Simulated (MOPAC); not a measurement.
**CH6AlFOSi: PM6-D3**

What is the vertical ionisation energy of CH6AlFOSi at PM6-D3? 

The calculation is run with MOPAC 23.2.5.

14 further runs of the same task are left out: 14 set aside as unsound or not needed.

**1. The structure to begin with**

The species is CH6AlFOSi (11 atoms), meant as a singlet with charge 0. Geometry: optimised at PM6-D3.

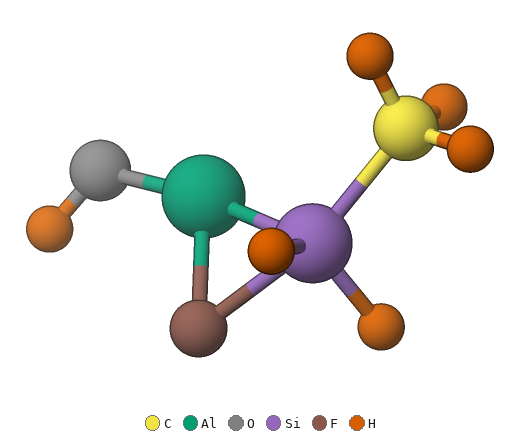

The structure, seen from a chosen angle (carbon yellow, aluminium teal, oxygen grey, silicon purple, fluorine brown, hydrogen orange).

**2. Vibrational wavenumbers at PM6-D3**

Input file mol.mop:

```
PM6-D3 FORCE THERMO AUX(PRECISION=6) THREADS=1
CH6AlFOSi

C     -1.115981 1    -1.236679 1     0.793198 1
Al     0.575230 1     1.034482 1    -0.310958 1
O      1.029283 1     2.697647 1    -0.317309 1
Si     0.226104 1    -0.882153 1    -0.481266 1
F      1.491718 1     0.007448 1    -1.532061 1
H     -0.817282 1    -1.028084 1     1.829285 1
H     -1.365473 1    -2.309983 1     0.757417 1
H     -2.057053 1    -0.699413 1     0.614457 1
H      1.729229 1     2.920062 1    -0.975441 1
H     -0.469967 1    -1.207568 1    -1.767843 1
H      1.370764 1    -1.701663 1     0.032572 1
```

Launch:

```sh
mopac mol.mop
```

mol.out:

```text
MOPAC v23.2.5
PM6-D3 CALCULATION RESULTS
[...]
           Empirical Formula: C H6 O Al Si F  =    11 atoms
      MOLECULAR POINT GROUP   :   Cs
[...]
 DIPOLE           X         Y         Z       TOTAL
 POINT-CHG.     0.071     1.483    -0.002     1.485
 HYBRID         0.155    -0.227    -0.001     0.275
 SUM            0.226     1.256    -0.004     1.276
          GRADIENT NORM =   0.05009
[...]
          ZERO POINT ENERGY      41.029 KCAL/MOL
[...]
 FREQUENCY           108.58         C  1 -- H  6         +22.0% (329.2%)      9.4%
[...]
 FREQUENCY           137.86         C  1 -- Si 4         +22.9% (332.3%)      0.9%
[...]
 FREQUENCY          2523.32         O  3 -- H  9         +99.7% ( 99.9%)     97.7%
[...]
 FREQUENCY          2678.40         C  1 -- H  7         +69.7% ( 85.9%)     99.4%
[...]
 FREQUENCY          2688.12         C  1 -- H  8         +49.2% ( 72.1%)     97.6%
[...]
 FREQUENCY          2765.28         C  1 -- H  8         +35.7% ( 57.7%)     96.6%
[...]
   TEMP. (K)   PARTITION FUNCTION   H.O.F.    ENTHALPY  HEAT CAPACITY ENTROPY
                                   KCAL/MOL   CAL/MOLE    CAL/K/MOL  CAL/K/MOL
 298.00  VIB.     0.6062D+02                  3181.0521    21.0903    18.8315
         ROT.     0.1969D+06                   888.2803     2.9808    27.2057
         INT.     0.1194D+08                  4069.3324    24.0711    46.0372
         TRA.     0.1087D+28                  1480.4672     4.9680    39.9486
         TOT.                     -274.158    5549.7995    29.0391    85.9858
 200.00  VIB.     0.1039D+02                  1418.4250    14.7528    11.7432
         ROT.     0.1083D+06                   596.1613     2.9808    26.0171
[...]
           FORCE CONSTANT IN CARTESIAN COORDINATES (Millidynes/A)
    ATOM   CHEMICAL       X               Y               Z
   NUMBER   SYMBOL  FORCE CONSTANT  FORCE CONSTANT  FORCE CONSTANT
      1       C        5.416733        5.745724        5.750513
      2      Al        7.967885        5.483829        0.412039
      3       O        6.011106        2.951444        0.154333
      4      Si        7.001752        5.171717        4.748125
      5       F        1.873577        3.458406        0.239143
      6       H        0.515018        1.773491        2.811524
      7       H        3.050142        1.483261        0.501614
      8       H        0.515117        1.774552        2.810363
      9       H        3.010444        1.157746        0.055785
     10       H        0.469765        0.808345        1.971469
[...]
 * JOB ENDED NORMALLY *
[...]
```

Wall time 0.53 s (1 thread of AMD EPYC 7R43 (Zen 3), shared host).

**3. The doublet cation: the energy at PM6-D3**

Input file input.mop:

```
PM6-D3 CHARGE=1 UHF DOUBLET DISP 1SCF AUX(PRECISION=6) T=10M THREADS=1
CH6AlFOSi

C -1.115981 1 -1.236679 1 0.793198 1
Al 0.575230 1 1.034482 1 -0.310958 1
O 1.029283 1 2.697647 1 -0.317309 1
Si 0.226104 1 -0.882153 1 -0.481266 1
F 1.491718 1 0.007448 1 -1.532061 1
H -0.817282 1 -1.028084 1 1.829285 1
H -1.365473 1 -2.309983 1 0.757417 1
H -2.057053 1 -0.699413 1 0.614457 1
H 1.729229 1 2.920062 1 -0.975441 1
H -0.469967 1 -1.207568 1 -1.767843 1
H 1.370764 1 -1.701663 1 0.032572 1
```

Launch:

```sh
mopac input.mop
```

input.out (excerpt; [...] marks lines left out):

```text
MOPAC v23.2.5
PM6-D3 CALCULATION RESULTS
[...]
           Empirical Formula: C H6 O Al Si F  =    11 atoms
      MOLECULAR POINT GROUP   :   Cs
[...]
     SCF FIELD WAS ACHIEVED
[...]
                              SUM =        -45.09296 KCAL/MOL = FINAL HEAT OF FORMATION
          TOTAL ENERGY            =      -1088.85129 EV
          ELECTRONIC ENERGY       =      -2903.95279 EV
          CORE-CORE REPULSION     =       1815.10151 EV
          COSMO AREA              =        135.45 SQUARE ANGSTROMS
          COSMO VOLUME            =        129.69 CUBIC ANGSTROMS
          IONIZATION POTENTIAL    =         15.696066 EV
          ALPHA SOMO LUMO (EV)    =        -15.769 -5.249
          BETA  SOMO LUMO (EV)    =        -15.696 -9.528
          NO. OF ALPHA ELECTRONS  =         15
          NO. OF BETA  ELECTRONS  =         14
          MOLECULAR WEIGHT        =        108.1232         POINT GROUP:  Cs
[...]
                             CARTESIAN COORDINATES
   1    C       -1.115981000    -1.236679000     0.793198000
[...]
              NET ATOMIC CHARGES AND DIPOLE CONTRIBUTIONS
  ATOM NO.   TYPE          CHARGE      No. of ELECS.   s-Pop       p-Pop       d-Pop
    1          C          -0.459570        4.4596     1.13585     3.32372
    2         Al           0.914534        2.0855     0.97719     1.04631     0.06197
    3          O          -0.591336        6.5913     1.81335     4.77799
    4         Si           0.413392        3.5866     1.17831     1.82674     0.58156
    5          F          -0.369494        7.3695     1.95177     5.41773
    6          H           0.233016        0.7670     0.76698
    7          H           0.251163        0.7488     0.74884
    8          H           0.233056        0.7669     0.76694
    9          H           0.350975        0.6490     0.64902
   10          H           0.012194        0.9878     0.98781
   11          H           0.012069        0.9879     0.98793
 DIPOLE           X         Y         Z       TOTAL
 POINT-CHG.    -4.324    -3.343     3.497     6.489
 HYBRID         0.021    -0.383    -0.129     0.404
 SUM           -4.303    -3.725     3.369     6.614
[...]
                    (S**2)  =    0.754561
[...]
 * JOB ENDED NORMALLY *
[...]
```

Run time: 0.08 s. Hardware: 1 thread of AMD EPYC 7R43 (Zen 3), shared host.

**4. Outcome**

Level: PM6-D3.

| quantity | value |
| --- | --- |
| run 2, PM6-D3: heat of formation | -274.2 kcal/mol |
| run 2, PM6-D3: lowest harmonic wavenumber | 109 cm⁻¹ |
| run 2, PM6-D3: highest harmonic wavenumber | 2765 cm⁻¹ |
| run 2, PM6-D3: zero-point energy | 171.7 kJ/mol |
| doublet cation: total energy | -40.01455 Eh |
| doublet cation: HOMO energy (over α and β) | -15.70 eV |
| doublet cation: LUMO energy (over α and β) | -9.53 eV |
| doublet cation: dispersion energy | -7.34 kJ/mol |
| doublet cation: heat of formation | -45.1 kcal/mol |
| doublet cation: ⟨S²⟩ | 0.755 |
| vertical ionisation energy (to the doublet cation) | 9.933 eV |

**Reading.** Removing an electron at fixed nuclei costs 9.93 eV (229 kcal/mol). All 27 modes (run 2, PM6-D3) are real, so the shape is a minimum at this level.
